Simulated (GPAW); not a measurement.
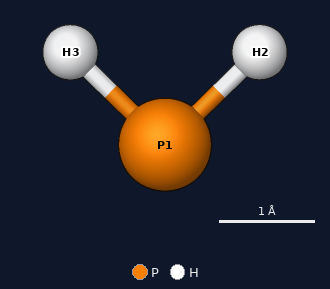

Figure 1. The input geometry (ball-and-stick view, seen at a tilt; atoms are numbered from 1 in the order of the input). Bond lengths as drawn: H–P 1.39 Å.

Property calculation of PH2

System: PH2, multiplicity 2, SMILES [PH2].
Method: PBE/real-space grid, UKS, scalar-relativistic datasets (GPAW 26.7.0).

The geometry comes from this level: GFN2-xTB.

## Input (sp.py)
```python
import numpy as np
from ase.io import read
from ase.units import Debye
from gpaw import GPAW

# Geometry
atoms = read("run.xyz")
atoms.center(vacuum=4.5)
atoms.set_initial_magnetic_moments([1.0, 0.0, 0.0])

# DFT calculator
gpaw_calc = GPAW(mode="fd",
                 symmetry="off",
                 xc="PBE",
                 maxiter=150,
                 occupations={"name": "fermi-dirac", "width": 0.0, "fixmagmom": True},
                 h=0.18,
                 txt="-")
atoms.calc = gpaw_calc

energy = atoms.get_potential_energy()
print(f"Energy: {energy:.5f} eV")
forces = atoms.get_forces()
print("Forces (eV/Ang)")
for symbol, f in zip(atoms.symbols, forces):
    print(f'{symbol:2} {f[0]:9.4f} {f[1]:9.4f} {f[2]:9.4f}')
dipole = atoms.get_dipole_moment() / Debye
print(f"Dipole                  {np.linalg.norm(dipole):.3f} D")
print("Moments:", atoms.get_magnetic_moments().round(3))
```

## File run.xyz
```
3

P      0.514470    -0.302750     0.252680
H      0.111510     1.027360     0.172420
H     -0.625980    -0.724620    -0.425100
```

Hardware: 1 thread of Arm Neoverse V2, 24 GiB of memory available, shared host.

Launch command:
```bash
python3 -u sp.py | tee sp.out
```

## The program's output
```
__  _  _
 | _ |_)|_||  |
 |__||  | ||/\| - 26.7.0

units:  Angstrom and eV
cores:  1
OpenMP: False

Versions:
  Python: 3.12.14
  ASE:    3.29.0
  Numpy:  2.5.5
  Scipy:  1.18.1
  Libxc:  7.0.0

        _gpaw.cpython-312-aarch64-linux-gnu.so

Input parameters:
  mode=FD(),
  h=0.18,
  maxiter=150,
  occupations=Occupations(name='fermi-dirac', width=0.0, fixmagmom=True),
  symmetry=Symmetry(point_group=False, time_reversal=False),
  xc=XC(name='PBE')

Diagonalizing LCAO Hamiltonian
Converting LCAO to fd mode
        .------------------------.
       /|                        |
      / |                        |
     /  |                        |
    /   |                        |
   /    |                        |
  /     |                        |
 *      |                        |
 |      |                        |
 |      |         P              |
 |      |      H                 |
 |      |                        |
 |      .------------------------.
 |     /                        /
 |    /                        /
 |   /                        /
 |  /                        /
 | /                        /
 |/                        /
 *------------------------*

Atoms  # Å, Bohr magnetons
|   | symbol |        x |        y |        z |    initial magnetic moments |
|---|--------|----------|----------|----------|-----------------------------|
| 0 |      P | 5.640450 | 4.921870 | 5.177780 | ( 0.0000,  0.0000,  1.0000) |
| 1 |      H | 5.237490 | 6.251980 | 5.097520 | ( 0.0000,  0.0000,  0.0000) |
| 2 |      H | 4.500000 | 4.500000 | 4.500000 | ( 0.0000,  0.0000,  0.0000) |

Unit cell  # Å
| periodic |         x |         y |        z |   lengths |    angles |
|----------|-----------|-----------|----------|-----------|-----------|
|       no | 10.140450 |  0.000000 | 0.000000 | 10.140450 | 90.000000 |
|       no |  0.000000 | 10.751980 | 0.000000 | 10.751980 | 90.000000 |
|       no |  0.000000 |  0.000000 | 9.677780 |  9.677780 | 90.000000 |

Number of symmetries: 1
Symmetry operations  # r_c * U_cc + t_c -> r_c
|   | kind |            matrix            |
|---|------|------------------------------|
| 0 |  E   |  1, 0, 0,  0, 1, 0,  0, 0, 1 |

BZ-sampling:
  Number of BZ points: 1
  Number of IBZ points: 1

  Monkhorst-Pack size: [1, 1, 1]
  Monkhorst-Pack shift: [0, 0, 0]

K-points  # in reciprocal-cell coordinates
|   |                                coordinates |     weight |
|---|--------------------------------------------|------------|
| 0 | (  0.00000000,   0.00000000,   0.00000000) | 1.00000000 |

Uniform wave function grid shape: (np.int64(55), np.int64(59), np.int64(51))
Spin-components: 2 (collinear spins)
Bands:           6
Projectors:      11
Spin-degeneracy: 1
Datatype:        float64

  Storage: CPU
  Wave functions: 15_887_520 bytes (15_887_520 per core)

Parallelization:
  kpt:    1
  domain: 1
  band:   1

Density:
  Valence electrons: 7.0
  Components: 2
  Grid points: [56 60 52]
  Charge: 0.0  # |e|

Potential:
  Grid points: [56 60 52]

species:
  P:
    name:    Phosphorus
    Z:       15.0
    valence: 5
    core:    10
    charge:  0.0  # [|e|]
    file:    P.PBE.gz
    compensation charges:
      type: gauss
      rc: 0.30  # [Å]
      lmax: 2
    cutoffs:
      filter: 1.69  # [Å]
      core: 1.81  # [Å]
    projectors
    | kind |    occ | energy [eV] | rcut [Å] |
    |------|--------|-------------|----------|
    |   3s |  2.000 |     -13.968 |    0.953 |
    |   3p |  3.000 |      -5.506 |    0.953 |
    |    s |        |      13.244 |    0.953 |
    |    p |        |      21.705 |    0.953 |
    |    d |        |       0.000 |    0.953 |

    Using partial waves for P as LCAO basis

  H:
    name:    Hydrogen
    Z:       1.0
    valence: 1
    core:    0
    charge:  0.0  # [|e|]
    file:    H.PBE.gz
    compensation charges:
      type: gauss
      rc: 0.15  # [Å]
      lmax: 2
    cutoffs:
      filter: 0.85  # [Å]
      core: 0.53  # [Å]
    projectors
    | kind |    occ | energy [eV] | rcut [Å] |
    |------|--------|-------------|----------|
    |   1s |  1.000 |      -6.494 |    0.476 |
    |    s |        |      20.717 |    0.476 |
    |    p |        |       0.000 |    0.476 |

    Using partial waves for H as LCAO basis

Reference energy: -9327.893983  # eV

eigensolver:
  PPCG
  Converge bands: occupied
  niter=2

density mixing:
  MSR1-Mixer
  Pratt-step length: 0.05
  Maximum mixing coefficient: 0.75
  Old densities: 10
  SVD Regularization: 0.005
  Good broyden scale: 1.0
  Trust region scale: 1.0
  Backstep threshold: 4.0
  History deletion threshold: 6.0
  Fourier metric: weight=20.0, sigma=0.015

occupation numbers:
  Fixed magnetic moment: 1.000
  # Zero width

FastPoissonSolver using
    Stencil: 6*3+1=19 point O(h^6) finite-difference Laplacian
    FFT axes: []
    FST axes: [np.int64(2), np.int64(0), np.int64(1)]

xc functional:
  name: PBE with 2 nearest neighbor stencil
interpolation: tri-quintic # 5. degree polynomial

Initialization done in: 1.176 s

convergence criteria:
- Maximum [total energy] change in last 3 cyles: 0.0005 eV / valence electron
- Maximum integral of absolute [dens]ity change: 0.0001 electrons / valence electron
- Maximum integral of absolute [eigenst]ate change: 4e-08 eV^2 / valence electron
maximum number of iterations: 150

SCF iterations
|iter     |     time |      energy | eigst |  dens |  magmom |
|---------|----------|-------------|-------|-------|---------|
|iter:   1| 00:00:02 |  -11.048143 | +1.11 |       |  +0.9976|
|iter:   2| 00:00:02 |  -11.040873 | +0.01 | -0.51 |  +0.9978|
|iter:   3| 00:00:03 |  -10.751011 | +0.40 | -0.54 |  +0.9994|
|iter:   4| 00:00:04 |  -10.709786 | -0.16 | -0.99 |  +0.9997|
|iter:   5| 00:00:05 |  -10.720447 | -0.94 | -1.33 |  +0.9999|
|iter:   6| 00:00:06 |  -10.722650 | -1.75 | -1.83 |  +1.0000|
|iter:   7| 00:00:07 |  -10.723236c| -2.49 | -2.15 |  +1.0000|
|iter:   8| 00:00:07 |  -10.723287c| -3.04 | -2.74 |  +1.0000|
|iter:   9| 00:00:08 |  -10.723301c| -3.81 | -3.11 |  +1.0000|
|iter:  10| 00:00:09 |  -10.723304c| -4.29 | -3.61 |  +1.0000|
|iter:  11| 00:00:10 |  -10.723304c| -5.10 | -4.14c|  +1.0000|
|iter:  12| 00:00:11 |  -10.723304c| -5.39 | -4.36c|  +1.0000|
|iter:  13| 00:00:12 |  -10.723304c| -6.36 | -4.76c|  +1.0000|
|iter:  14| 00:00:13 |  -10.723304c| -6.54 | -5.10c|  +1.0000|
|iter:  15| 00:00:14 |  -10.723304c| -7.73c| -5.25c|  +1.0000|

Converged in 15 steps
SCF loop duration: 12.368 s (0.825 s/step)
Energy contributions relative to reference atoms: (reference = -9327.893983)

Energy contributions:
  Kinetic:          14.711672
  Coulomb:         -15.729335
  Zero:             -0.029949
  External:          0.000000
  Xc:               -9.675691
  Entropy:           0.000000
  Spinorbit:         0.000000
  ----------------------------
  Free energy:     -10.723304
  Extrapolated:    -10.723304

dipole moment: (-0.096789, 0.056923, -0.047095)  # |e|*Ang

Total magnetic moment: (0.000000, 0.000000, 1.000000)

Local magnetic moments
|        x |        y |         z |
|----------|----------|-----------|
| 0.000000 | 0.000000 |  0.344436 |  # P    0
| 0.000000 | 0.000000 | -0.006221 |  # H    1
| 0.000000 | 0.000000 | -0.006221 |  # H    2

Fermi levels: -2.306, -5.108
Eigenvalues  # (at kpt = [0.000, 0.000, 0.000])
| band index |      eig [eV] | occ [0-1] |      eig [eV] | occ [0-1] |
|------------|---------------|-----------|---------------|-----------|
|          0 |       -15.962 |     1.000 |       -15.277 |     1.000 |
|          1 |        -9.627 |     1.000 |        -9.445 |     1.000 |
|          2 |        -7.581 |     1.000 |        -7.231 |     1.000 |
|          3 |        -6.034 |     1.000 |        -4.181 |     0.000 |
|          4 |        -0.432 |     0.000 |        -0.208 |     0.000 |
|          5 |        -0.295 |     0.000 |        -0.154 |     0.000 |

Gap: 3.749 eV
Transition (v -> c):
  (s=1, k=0, n=3, [0.00, 0.00, 0.00]) -> (s=0, k=0, n=4, [0.00, 0.00, 0.00])
No difference between direct/indirect transitions
vacuum-level: 0.000  # V
Energy: -10.72330 eV

Forces  # eV/Ang
|        x |        y |        z |
|----------|----------|----------|
|  1.04483 | -0.61305 |  0.52298 |  # P    0
| -0.27776 |  0.89268 | -0.06004 |  # H    1
| -0.76819 | -0.27382 | -0.45612 |  # H    2

Force computation time: 0.029  # s
Forces (eV/Ang)
P     1.0448   -0.6131    0.5230
H    -0.2778    0.8927   -0.0600
H    -0.7682   -0.2738   -0.4561
Dipole                  0.585 D
Moments: [ 0.344 -0.006 -0.006]
```

## Results in brief

```csv
quantity,value
outcome,converged
energy relative to the program's reference atoms,−10.7233 eV
largest force,1.319 eV/Å
dipole moment,0.58 D
wall time,14 s
peak memory,0.57 GiB
```
